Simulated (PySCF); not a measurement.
# C3H6O2Si: core binding energies at several levels of theory

Aim: compute the core binding energies of C3H6O2Si (`C1=CO[SiH2]OC1`) at several levels, and see how far they spread and what each costs.

Computed with PySCF 2.14.0, with density-fitted response routines of our own, on a single molecule in the gas phase. Atoms are numbered from 0 throughout.

## (1) The starting structure

12 atoms, charge 0, multiplicity 1; geometry from: PBE0-D3(BJ)/def2-SVP.

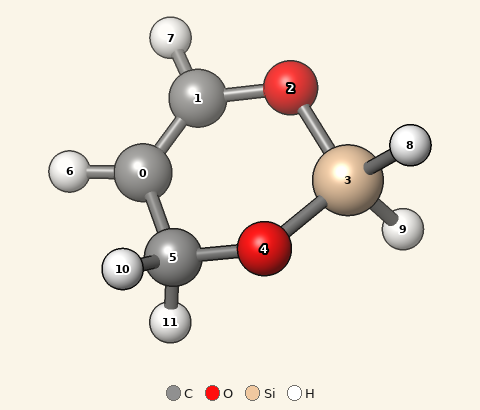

As it starts; carbon grey, oxygen red, silicon light orange, hydrogen white, atoms numbered.

## (2) Core-electron binding energies: SCAN, X2C

What the job is given:

```
{"job": {"kind": "xps"}, "charge": 0, "multiplicity": 1}
C     -1.793029    -0.549064    -0.120933
C     -1.616965     0.758195     0.114032
O     -0.437166     1.362089     0.403995
Si     0.981408     0.463393     0.285266
O      0.521328    -1.119759     0.411170
C     -0.718366    -1.593968    -0.070308
H     -2.805071    -0.889524    -0.352972
H     -2.453714     1.462953     0.088061
H      1.873542     0.807330     1.416946
H      1.616441     0.766538    -1.027164
H     -1.036128    -2.417360     0.593950
H     -0.579545    -2.047112    -1.072310
```

With the program's defaults for keys left out, this is: delta-SCF UKS SCAN, pcX-2 on the ionised atom, pcseg-1 elsewhere, spin-free X2C.

Launch:

```bash
> OMP_NUM_THREADS=1 python probes_run.py task.json out
```

The driver reads the jobs from task.json and runs them one after another.

What it wrote:

```text
ground state, core basis on atom 0 (C), 149 functions
  cycle   1  E = -558.31111447  |g| = 8.09e-01
  cycle   2  E = -558.04637669  |g| = 1.42e+00
  cycle   3  E = -558.43164982  |g| = 1.69e-01
  cycle   4  E = -558.43618800  |g| = 9.09e-02
  cycle   5  E = -558.43806837  |g| = 3.44e-02
  cycle   6  E = -558.43835467  |g| = 1.04e-02
  cycle   7  E = -558.43837578  |g| = 3.30e-03
  cycle   8  E = -558.43837706  |g| = 8.45e-04
  cycle   9  E = -558.43837691  |g| = 1.56e-04
  E(ground) = -558.48352865 Eh
hole in C 1s of atom 0
  cycle   1  E = -547.19358970  |g| = 1.52e+00
  cycle   2  E = -546.07905002  |g| = 2.10e+00
  cycle   3  E = -547.61658102  |g| = 6.12e-01
  cycle   4  E = -547.69324458  |g| = 4.50e-01
  cycle   5  E = -547.76961235  |g| = 9.10e-02
  cycle   6  E = -547.77163912  |g| = 5.62e-02
  cycle   7  E = -547.77282885  |g| = 7.88e-03
  cycle   8  E = -547.77287227  |g| = 3.46e-03
  cycle   9  E = -547.77288228  |g| = 2.93e-03
  cycle  10  E = -547.77289220  |g| = 9.83e-04
  cycle  11  E = -547.77289312  |g| = 4.54e-04
  E(ion) = -547.81725655 Eh   <S^2> = 0.7833   hole on atom = 1.000   binding energy = 290.244 eV
ground state, core basis on atom 1 (C), 149 functions
  cycle   1  E = -558.43990803  |g| = 5.97e-02
  cycle   2  E = -558.43950224  |g| = 4.49e-02
  cycle   3  E = -558.43943722  |g| = 4.80e-02
  cycle   4  E = -558.44002624  |g| = 7.76e-03
  cycle   5  E = -558.44003992  |g| = 1.29e-03
  cycle   6  E = -558.44004039  |g| = 4.22e-04
  E(ground) = -558.48499450 Eh
hole in C 1s of atom 1
  cycle   1  E = -547.13091228  |g| = 1.51e+00
  cycle   2  E = -545.44808585  |g| = 2.34e+00
  cycle   3  E = -547.56598727  |g| = 5.45e-01
  cycle   4  E = -547.61939756  |g| = 4.62e-01
  cycle   5  E = -547.69963315  |g| = 1.22e-01
  cycle   6  E = -547.70534661  |g| = 3.54e-02
  cycle   7  E = -547.70587777  |g| = 1.96e-02
  cycle   8  E = -547.70608191  |g| = 1.23e-02
  cycle   9  E = -547.70620659  |g| = 4.86e-03
  cycle  10  E = -547.70629334  |g| = 3.21e-03
  cycle  11  E = -547.70631745  |g| = 1.29e-03
  cycle  12  E = -547.70631823  |g| = 6.58e-04
  cycle  13  E = -547.70631842  |g| = 3.63e-04
  E(ion) = -547.75048674 Eh   <S^2> = 0.8241   hole on atom = 1.000   binding energy = 292.101 eV
ground state, core basis on atom 2 (O), 149 functions
  cycle   1  E = -558.46955207  |g| = 1.04e-01
  cycle   2  E = -558.46696886  |g| = 1.21e-01
  cycle   3  E = -558.46908258  |g| = 6.79e-02
  cycle   4  E = -558.47008794  |g| = 1.11e-02
  cycle   5  E = -558.47011645  |g| = 2.13e-03
  cycle   6  E = -558.47011798  |g| = 4.52e-04
  E(ground) = -558.51202919 Eh
hole in O 1s of atom 2
  cycle   1  E = -537.84686141  |g| = 2.23e+00
  cycle   2  E = -537.05579835  |g| = 2.37e+00
  cycle   3  E = -538.45098989  |g| = 6.81e-01
  cycle   4  E = -538.51526320  |g| = 5.46e-01
  cycle   5  E = -538.67542605  |g| = 7.17e-02
  cycle   6  E = -538.67715301  |g| = 2.53e-02
  cycle   7  E = -538.67744784  |g| = 9.76e-03
  cycle   8  E = -538.67748082  |g| = 5.57e-03
  cycle   9  E = -538.67749924  |g| = 1.99e-03
  cycle  10  E = -538.67750515  |g| = 1.25e-03
  cycle  11  E = -538.67751086  |g| = 1.04e-03
  cycle  12  E = -538.67751948  |g| = 7.62e-04
  cycle  13  E = -538.67752436  |g| = 4.15e-04
  E(ion) = -538.72083435 Eh   <S^2> = 0.7659   hole on atom = 1.000   binding energy = 538.546 eV
ground state, core basis on atom 3 (Si), 160 functions
  cycle   1  E = -558.54190738  |g| = 3.04e-01
  cycle   2  E = -558.53780340  |g| = 1.81e-01
  cycle   3  E = -558.53529241  |g| = 2.03e-01
  cycle   4  E = -558.54329531  |g| = 3.97e-02
  cycle   5  E = -558.54368604  |g| = 1.04e-02
  cycle   6  E = -558.54371100  |g| = 1.40e-03
  cycle   7  E = -558.54371188  |g| = 6.15e-04
  cycle   8  E = -558.54371159  |g| = 2.52e-04
  E(ground) = -558.54765811 Eh
hole in Si 1s of atom 3
  cycle   1  E = -489.57526488  |g| = 4.35e+00
  cycle   2  E = -488.43083799  |g| = 2.51e+00
  cycle   3  E = -487.05187136  |g| = 1.98e+00
  cycle   4  E = -490.50419863  |g| = 4.58e-01
  cycle   5  E = -490.56967488  |g| = 3.27e-01
  cycle   6  E = -490.60575326  |g| = 1.69e-01
  cycle   7  E = -490.61745994  |g| = 4.69e-02
  cycle   8  E = -490.61811819  |g| = 2.63e-02
  cycle   9  E = -490.61839859  |g| = 5.52e-03
  cycle  10  E = -490.61841037  |g| = 3.13e-03
  cycle  11  E = -490.61841392  |g| = 5.15e-04
  cycle  12  E = -490.61841498  |g| = 1.48e-04
  E(ion) = -490.62926930 Eh   <S^2> = 0.7521   hole on atom = 1.000   binding energy = 1848.153 eV
hole in Si 2p of atom 3
  cycle   1  E = -554.23751209  |g| = 1.23e+00
  cycle   2  E = -553.09981283  |g| = 1.60e+00
  cycle   3  E = -554.32225332  |g| = 6.12e-01
  cycle   4  E = -554.53953567  |g| = 1.37e-01
  cycle   5  E = -554.53678279  |g| = 1.69e-01
  cycle   6  E = -554.54830194  |g| = 5.36e-02
  cycle   7  E = -554.54971247  |g| = 1.53e-02
  cycle   8  E = -554.54980214  |g| = 6.25e-03
  cycle   9  E = -554.54981682  |g| = 1.43e-03
  cycle  10  E = -554.54981851  |g| = 7.79e-04
  cycle  11  E = -554.54981771  |g| = 1.21e-04
  E(ion) = -554.56403436 Eh   <S^2> = 0.7515   hole on atom = 1.003   binding energy = 108.400 eV
  2p3/2 = 108.135 eV   2p1/2 = 108.762 eV
ground state, core basis on atom 4 (O), 149 functions
  cycle   1  E = -558.46929255  |g| = 1.01e-01
  cycle   2  E = -558.46862469  |g| = 7.58e-02
  cycle   3  E = -558.46898890  |g| = 6.24e-02
  cycle   4  E = -558.46965501  |g| = 9.55e-03
  cycle   5  E = -558.46967656  |g| = 4.20e-03
  cycle   6  E = -558.46968130  |g| = 3.89e-04
  E(ground) = -558.51195014 Eh
hole in O 1s of atom 4
  cycle   1  E = -537.86166245  |g| = 2.23e+00
  cycle   2  E = -536.77766402  |g| = 2.47e+00
  cycle   3  E = -538.46710282  |g| = 6.98e-01
  cycle   4  E = -538.56535755  |g| = 5.13e-01
  cycle   5  E = -538.66368977  |g| = 2.18e-01
  cycle   6  E = -538.68528091  |g| = 5.32e-02
  cycle   7  E = -538.68656382  |g| = 1.04e-02
  cycle   8  E = -538.68658640  |g| = 8.55e-03
  cycle   9  E = -538.68662477  |g| = 1.68e-03
  cycle  10  E = -538.68662687  |g| = 6.72e-04
  cycle  11  E = -538.68662884  |g| = 4.59e-04
  E(ion) = -538.72979276 Eh   <S^2> = 0.7627   hole on atom = 1.000   binding energy = 538.300 eV
ground state, core basis on atom 5 (C), 149 functions
  cycle   1  E = -558.43725838  |g| = 1.00e-01
  cycle   2  E = -558.43397014  |g| = 1.57e-01
  cycle   3  E = -558.43842283  |g| = 1.95e-02
  cycle   4  E = -558.43849136  |g| = 5.61e-03
  cycle   5  E = -558.43849595  |g| = 1.48e-03
  cycle   6  E = -558.43849809  |g| = 2.51e-04
  E(ground) = -558.48275816 Eh
hole in C 1s of atom 5
  cycle   1  E = -547.12570954  |g| = 1.50e+00
  cycle   2  E = -544.90888040  |g| = 2.50e+00
  cycle   3  E = -547.41013097  |g| = 7.69e-01
  cycle   4  E = -547.56813551  |g| = 5.34e-01
  cycle   5  E = -547.67654200  |g| = 1.36e-01
  cycle   6  E = -547.68086619  |g| = 9.12e-02
  cycle   7  E = -547.68419537  |g| = 1.40e-02
  cycle   8  E = -547.68428326  |g| = 7.17e-03
  cycle   9  E = -547.68431416  |g| = 3.85e-03
  cycle  10  E = -547.68432411  |g| = 1.95e-03
  cycle  11  E = -547.68432997  |g| = 9.51e-04
  cycle  12  E = -547.68433162  |g| = 4.78e-04
  E(ion) = -547.72797106 Eh   <S^2> = 0.7734   hole on atom = 1.000   binding energy = 292.653 eV
```

Run time: 42 s. Hardware: 1 thread of Arm Neoverse V1, shared host; peak memory 0.62 GiB.

Binding energies by hole, beside the orbital energy of the ground state; the difference holds orbital relaxation and, for a density functional, its self-interaction error:

```
       hole  stands for                                       environment  ΔSCF (eV; 2p as the shell's mean)  −ε (eV)   ⟨S²⟩
  C1s on C0          C0     β carbon of an enol-ether or enamine type C=C                             290.24    273.6  0.783
  C1s on C1          C1                      alkene carbon bearing oxygen                             292.10    275.4  0.824
  O1s on O2          O2      oxygen bonded to C, Si, in a 6-membered ring                             538.55    517.2  0.766
Si1s on Si3         Si3  silicon bonded to 2 O, 2 H, in a 6-membered ring                            1848.15   1794.5  0.752
Si2p on Si3         Si3  silicon bonded to 2 O, 2 H, in a 6-membered ring                             108.34     97.2  0.751
  O1s on O4          O4      oxygen bonded to C, Si, in a 6-membered ring                             538.30    516.8  0.763
  C1s on C5          C5                       allylic sp3 CH2 bonded to O                             292.65    275.5  0.773
```

With the spin-orbit splitting: Si3 2p3/2 108.13, 2p1/2 108.76 eV. The table gives each 2p level as the mean over the whole 2p shell (two parts 2p3/2, one part 2p1/2), which differs a little from the single hole in the log.

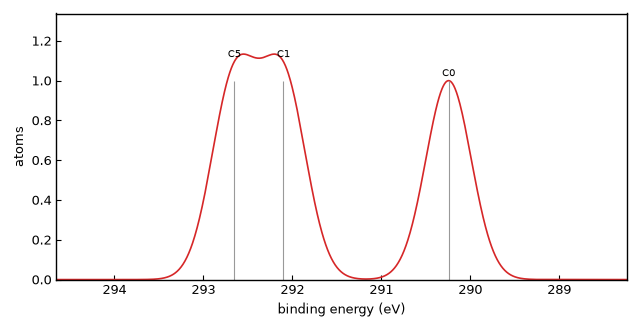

The C1s photoelectron lines, weighted by the number of atoms. Lines are broadened to a width of 0.60 eV (Gaussian).

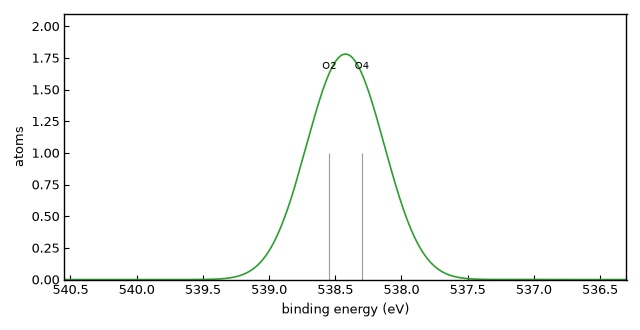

The O1s photoelectron lines, weighted by the number of atoms. Lines are broadened to a width of 0.60 eV (Gaussian).

## (3) Core holes by ΔSCF: B3LYP, X2C

The job, as its differences from that of step 2:

```diff
@@ -1,2 +1,2 @@
-{"job": {"kind": "xps"}, "charge": 0, "multiplicity": 1}
+{"job": {"kind": "xps", "xc": "B3LYP"}, "charge": 0, "multiplicity": 1}
 C     -1.793029    -0.549064    -0.120933
```

Level: delta-SCF UKS B3LYP, pcX-2 on the ionised atom, pcseg-1 elsewhere, spin-free X2C.

What it wrote:

```text
ground state, core basis on atom 0 (C), 149 functions
  cycle   1  E = -558.45124403  |g| = 8.38e-01
  cycle   2  E = -558.23877863  |g| = 1.35e+00
  cycle   3  E = -558.57994574  |g| = 1.26e-01
  cycle   4  E = -558.58246873  |g| = 6.67e-02
  cycle   5  E = -558.58346953  |g| = 2.13e-02
  cycle   6  E = -558.58357299  |g| = 6.19e-03
  cycle   7  E = -558.58358132  |g| = 1.74e-03
  cycle   8  E = -558.58357976  |g| = 3.24e-04
  E(ground) = -558.58380616 Eh
hole in C 1s of atom 0
  cycle   1  E = -547.34234453  |g| = 1.52e+00
  cycle   2  E = -546.51584901  |g| = 1.96e+00
  cycle   3  E = -547.81323673  |g| = 4.97e-01
  cycle   4  E = -547.86283740  |g| = 3.63e-01
  cycle   5  E = -547.91170995  |g| = 5.94e-02
  cycle   6  E = -547.91277033  |g| = 2.87e-02
  cycle   7  E = -547.91309882  |g| = 4.53e-03
  cycle   8  E = -547.91311230  |g| = 2.86e-03
  cycle   9  E = -547.91312047  |g| = 1.09e-03
  cycle  10  E = -547.91312203  |g| = 4.47e-04
  E(ion) = -547.91328923 Eh   <S^2> = 0.7669   hole on atom = 1.000   binding energy = 290.360 eV
ground state, core basis on atom 1 (C), 149 functions
  cycle   1  E = -558.58505483  |g| = 4.66e-02
  cycle   2  E = -558.58482464  |g| = 3.86e-02
  cycle   3  E = -558.58504455  |g| = 2.33e-02
  cycle   4  E = -558.58517448  |g| = 6.56e-03
  cycle   5  E = -558.58518198  |g| = 6.08e-04
  cycle   6  E = -558.58518342  |g| = 1.71e-04
  E(ground) = -558.58540729 Eh
hole in C 1s of atom 1
  cycle   1  E = -547.28070668  |g| = 1.52e+00
  cycle   2  E = -546.29559142  |g| = 2.04e+00
  cycle   3  E = -547.78575020  |g| = 3.64e-01
  cycle   4  E = -547.82583289  |g| = 2.23e-01
  cycle   5  E = -547.84482214  |g| = 7.34e-02
  cycle   6  E = -547.84674290  |g| = 2.16e-02
  cycle   7  E = -547.84694876  |g| = 6.09e-03
  cycle   8  E = -547.84698248  |g| = 4.62e-03
  cycle   9  E = -547.84700873  |g| = 1.94e-03
  cycle  10  E = -547.84702324  |g| = 8.01e-04
  cycle  11  E = -547.84702527  |g| = 4.72e-04
  E(ion) = -547.84722177 Eh   <S^2> = 0.7773   hole on atom = 1.000   binding energy = 292.201 eV
ground state, core basis on atom 2 (O), 149 functions
  cycle   1  E = -558.61327079  |g| = 7.07e-02
  cycle   2  E = -558.61283792  |g| = 5.98e-02
  cycle   3  E = -558.61319586  |g| = 3.92e-02
  cycle   4  E = -558.61346499  |g| = 6.67e-03
  cycle   5  E = -558.61347654  |g| = 1.14e-03
  cycle   6  E = -558.61347720  |g| = 1.53e-04
  E(ground) = -558.61357436 Eh
hole in O 1s of atom 2
  cycle   1  E = -538.00561985  |g| = 2.24e+00
  cycle   2  E = -537.43748105  |g| = 2.28e+00
  cycle   3  E = -538.72011982  |g| = 5.04e-01
  cycle   4  E = -538.74907685  |g| = 4.02e-01
  cycle   5  E = -538.83085121  |g| = 4.35e-02
  cycle   6  E = -538.83147258  |g| = 1.27e-02
  cycle   7  E = -538.83155218  |g| = 2.85e-03
  cycle   8  E = -538.83155465  |g| = 1.40e-03
  cycle   9  E = -538.83155550  |g| = 4.48e-04
  E(ion) = -538.83135202 Eh   <S^2> = 0.7569   hole on atom = 1.000   binding energy = 538.302 eV
ground state, core basis on atom 3 (Si), 160 functions
  cycle   1  E = -558.66145045  |g| = 1.78e-01
  cycle   2  E = -558.66054200  |g| = 1.06e-01
  cycle   3  E = -558.66093290  |g| = 8.76e-02
  cycle   4  E = -558.66233736  |g| = 1.83e-02
  cycle   5  E = -558.66240610  |g| = 5.06e-03
  cycle   6  E = -558.66241264  |g| = 5.29e-04
  cycle   7  E = -558.66241266  |g| = 1.44e-04
  E(ground) = -558.66274754 Eh
hole in Si 1s of atom 3
  cycle   1  E = -489.73099589  |g| = 4.39e+00
  cycle   2  E = -489.12488229  |g| = 2.38e+00
  cycle   3  E = -489.95864490  |g| = 1.18e+00
  cycle   4  E = -490.75710564  |g| = 2.69e-01
  cycle   5  E = -490.75486887  |g| = 2.92e-01
  cycle   6  E = -490.78983173  |g| = 6.72e-02
  cycle   7  E = -490.79191450  |g| = 1.57e-02
  cycle   8  E = -490.79200959  |g| = 6.15e-03
  cycle   9  E = -490.79202407  |g| = 1.81e-03
  cycle  10  E = -490.79202578  |g| = 5.42e-04
  cycle  11  E = -490.79202568  |g| = 2.33e-04
  E(ion) = -490.79232471 Eh   <S^2> = 0.7517   hole on atom = 1.000   binding energy = 1846.848 eV
hole in Si 2p of atom 3
  cycle   1  E = -554.36331760  |g| = 1.23e+00
  cycle   2  E = -554.22235227  |g| = 1.12e+00
  cycle   3  E = -554.63248115  |g| = 3.00e-01
  cycle   4  E = -554.67498268  |g| = 9.89e-02
  cycle   5  E = -554.67798159  |g| = 4.88e-02
  cycle   6  E = -554.67891042  |g| = 1.33e-02
  cycle   7  E = -554.67898415  |g| = 3.96e-03
  cycle   8  E = -554.67899034  |g| = 1.54e-03
  cycle   9  E = -554.67899145  |g| = 5.24e-04
  cycle  10  E = -554.67899137  |g| = 2.87e-04
  E(ion) = -554.67930040 Eh   <S^2> = 0.7518   hole on atom = 1.002   binding energy = 108.395 eV
  2p3/2 = 108.132 eV   2p1/2 = 108.755 eV
ground state, core basis on atom 4 (O), 149 functions
  cycle   1  E = -558.61308712  |g| = 7.07e-02
  cycle   2  E = -558.61287810  |g| = 4.89e-02
  cycle   3  E = -558.61307420  |g| = 3.70e-02
  cycle   4  E = -558.61330258  |g| = 4.85e-03
  cycle   5  E = -558.61330679  |g| = 1.88e-03
  cycle   6  E = -558.61330859  |g| = 2.00e-04
  E(ground) = -558.61368183 Eh
hole in O 1s of atom 4
  cycle   1  E = -538.02018249  |g| = 2.24e+00
  cycle   2  E = -537.59285534  |g| = 2.22e+00
  cycle   3  E = -538.80035401  |g| = 3.56e-01
  cycle   4  E = -538.82317185  |g| = 2.11e-01
  cycle   5  E = -538.83903796  |g| = 6.01e-02
  cycle   6  E = -538.84031620  |g| = 1.95e-02
  cycle   7  E = -538.84050380  |g| = 3.90e-03
  cycle   8  E = -538.84050981  |g| = 1.76e-03
  cycle   9  E = -538.84051220  |g| = 2.91e-04
  E(ion) = -538.84078535 Eh   <S^2> = 0.7569   hole on atom = 1.000   binding energy = 538.048 eV
ground state, core basis on atom 5 (C), 149 functions
  cycle   1  E = -558.58242359  |g| = 7.36e-02
  cycle   2  E = -558.58119394  |g| = 1.03e-01
  cycle   3  E = -558.58306701  |g| = 1.31e-02
  cycle   4  E = -558.58309470  |g| = 5.35e-03
  cycle   5  E = -558.58309958  |g| = 5.42e-04
  cycle   6  E = -558.58310066  |g| = 3.17e-04
  E(ground) = -558.58338237 Eh
hole in C 1s of atom 5
  cycle   1  E = -547.27467336  |g| = 1.51e+00
  cycle   2  E = -546.24118328  |g| = 2.06e+00
  cycle   3  E = -547.75600841  |g| = 3.86e-01
  cycle   4  E = -547.77836406  |g| = 3.24e-01
  cycle   5  E = -547.82505792  |g| = 6.41e-02
  cycle   6  E = -547.82655390  |g| = 2.11e-02
  cycle   7  E = -547.82674318  |g| = 5.34e-03
  cycle   8  E = -547.82675818  |g| = 1.78e-03
  cycle   9  E = -547.82676167  |g| = 8.93e-04
  cycle  10  E = -547.82676168  |g| = 4.40e-04
  E(ion) = -547.82700085 Eh   <S^2> = 0.7611   hole on atom = 1.000   binding energy = 292.696 eV
```

Run time: 49 s. Hardware: 1 thread of Arm Neoverse V1, shared host; peak memory 0.6 GiB.

The holes in one table. −ε is the ground-state orbital energy:

```
       hole  stands for                                       environment  ΔSCF (eV; 2p as the shell's mean)  −ε (eV)   ⟨S²⟩
  C1s on C0          C0     β carbon of an enol-ether or enamine type C=C                             290.36    277.0  0.767
  C1s on C1          C1                      alkene carbon bearing oxygen                             292.20    278.7  0.777
  O1s on O2          O2      oxygen bonded to C, Si, in a 6-membered ring                             538.30    521.4  0.757
Si1s on Si3         Si3  silicon bonded to 2 O, 2 H, in a 6-membered ring                            1846.85   1804.1  0.752
Si2p on Si3         Si3  silicon bonded to 2 O, 2 H, in a 6-membered ring                             108.34     99.8  0.752
  O1s on O4          O4      oxygen bonded to C, Si, in a 6-membered ring                             538.05    521.0  0.757
  C1s on C5          C5                       allylic sp3 CH2 bonded to O                             292.70    278.8  0.761
```

With the spin-orbit splitting: Si3 2p3/2 108.13, 2p1/2 108.76 eV. The table gives each 2p level as the mean over the whole 2p shell (two parts 2p3/2, one part 2p1/2), which differs a little from the single hole in the log.

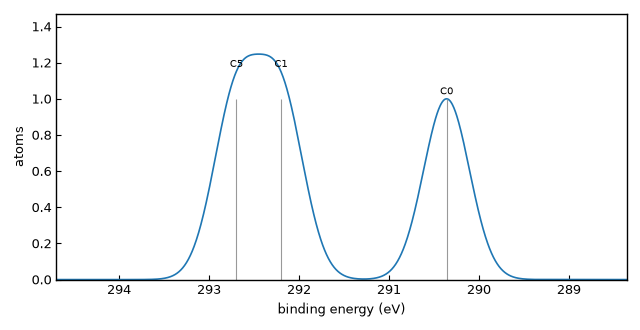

The C1s photoelectron lines, weighted by the number of atoms. Lines are broadened to a width of 0.60 eV (Gaussian).

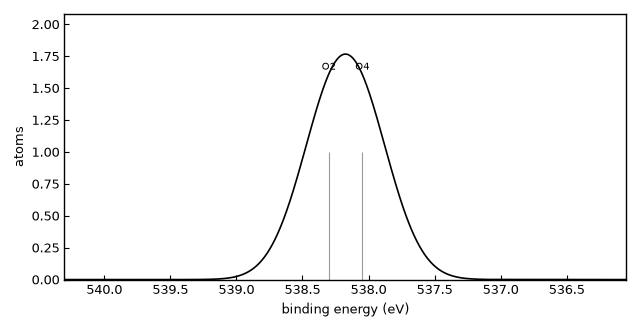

The O1s photoelectron lines, weighted by the number of atoms. Lines are broadened to a width of 0.60 eV (Gaussian).

(Continued in part 2 of 4.)
